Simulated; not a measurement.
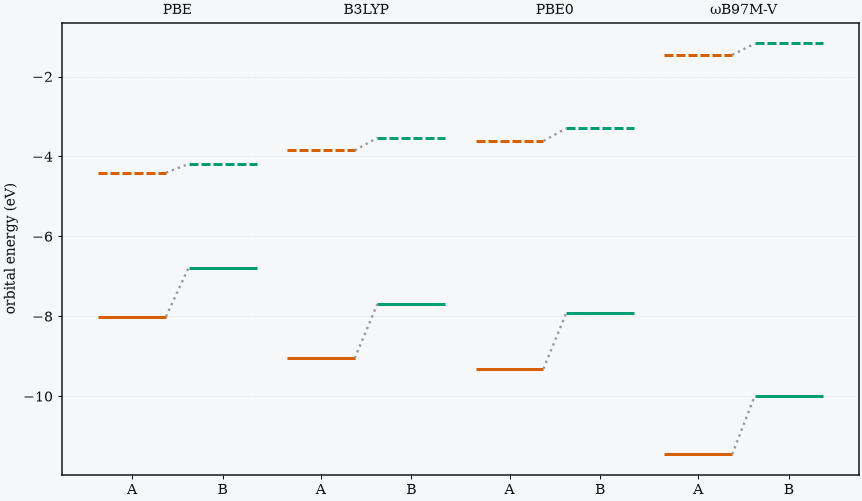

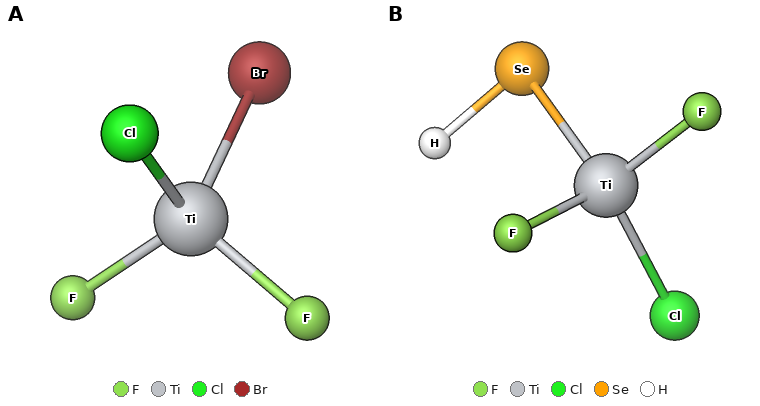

One change: A, TiBrClF₂ (SMILES [F][Ti]([F])([Cl])[Br]), becomes B, TiHSeClF₂ (SMILES [F][Ti]([F])([Cl])[SeH]). Br on Ti is replaced by SeH. HOMO (solid) and LUMO (dashed) computed in def2-TZVPP at PBE0-D4/def2-TZVP geometries, both minima by their frequencies, gas phase.

Q: What does the change do to HOMO and LUMO?

A: PBE: the HOMO rises by 1.23 eV, the LUMO rises by 0.22 eV, and the separation goes from 3.60 to 2.59 eV. B3LYP: the HOMO rises by 1.35 eV, the LUMO rises by 0.32 eV, and the separation goes from 5.20 to 4.16 eV. PBE0: the HOMO rises by 1.39 eV, the LUMO rises by 0.32 eV, and the separation goes from 5.70 to 4.63 eV. ωB97M-V: the HOMO rises by 1.47 eV, the LUMO rises by 0.29 eV, and the separation goes from 9.99 to 8.81 eV.

Q: Do the functionals agree on the effect?

A: They agree on the direction for both levels; the HOMO shift lies between 1.23 and 1.47 eV and the LUMO shift between 0.22 and 0.32 eV, while the separations themselves differ by up to 6.4 eV between functionals.
